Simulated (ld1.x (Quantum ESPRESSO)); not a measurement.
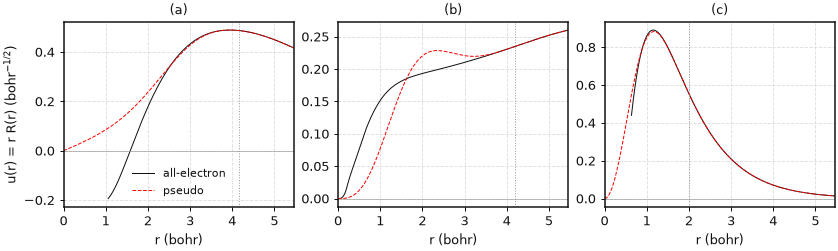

Partial waves u(r) = r R(r), all-electron (solid) and pseudo (dashed). Dotted lines mark the matching radii. The all-electron curves start outside the innermost oscillations, which aren't drawn.

ld1.x (Quantum ESPRESSO) 7.5, PBE, scalar-relativistic. The levels are (a) -2.87 eV, (b) -0.38 eV, (c) -19.82 eV.

Question: Identify the atom and the shell in each panel.

Answer: Potassium (K), core [Ne] 3s2, valence 3p6 3d0.5 4s0.5 4p0 (neutral): (a) 4s, (b) 3d, (c) 3p.

Question: Are the pseudo-waves norm-conserving?

Answer: Yes. The TM scheme keeps the all-electron norm inside the radius.

The potential isn't sound: its ghost test gives ghost state below the valence levels: s at -29.8 eV.

The run behind this took 1.1 s on one thread (processor not recorded).
